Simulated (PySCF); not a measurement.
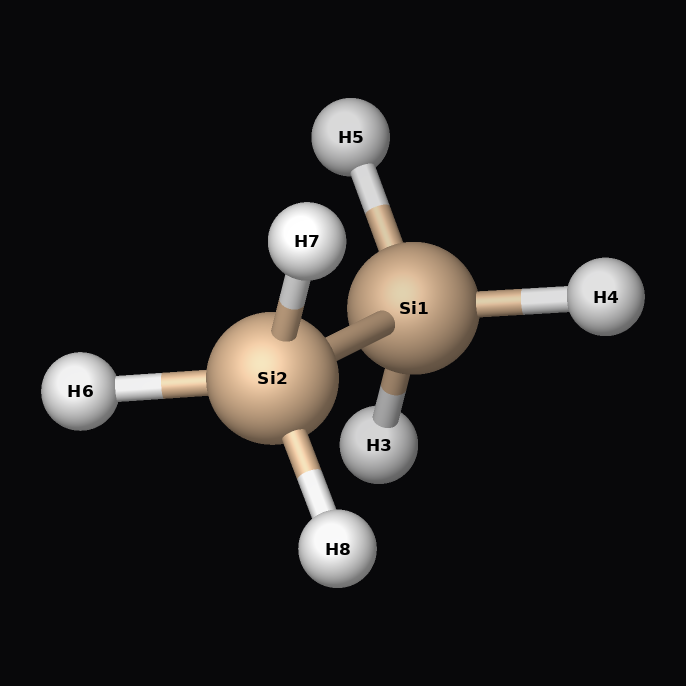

The computed structure is the end point of a PBE0-D3(BJ)/def2-TZVP optimisation. No frequency run is at hand to confirm it as a minimum. Properties computed with B3LYP/pcJ-2 indirect spin-spin coupling, non-relativistic, gas phase (PySCF 2.14.0). Isotopes: 1H, 29Si.

Give the spin–spin coupling constants of these pairs, with the number of bonds between them: Si1/H4, Si1/H3, H3/H5, H4/H5, H6/H8, H6/H7, H4/H6, H5/H6.

```json
{"pair": "Si1, H4", "bonds apart": "1", "J (Hz)": "−208.1"}
{"pair": "Si1, H3", "bonds apart": "1", "J (Hz)": "−208.6"}
{"pair": "H3, H5", "bonds apart": "2", "J (Hz)": "1.8"}
{"pair": "H4, H5", "bonds apart": "2", "J (Hz)": "1.6"}
{"pair": "H6, H8", "bonds apart": "2", "J (Hz)": "1.7"}
{"pair": "H6, H7", "bonds apart": "2", "J (Hz)": "1.7"}
{"pair": "H4, H6", "bonds apart": "3", "J (Hz)": "14.4"}
{"pair": "H5, H6", "bonds apart": "3", "J (Hz)": "−1.0"}
```

Run time: the B3LYP/pcJ-2 indirect spin-spin coupling run behind this (8 atoms in its input) took 41 s (wall time) on one thread of Arm Neoverse N1, with a peak memory of 0.86 GiB. The host was shared with other jobs, which can slow a run.
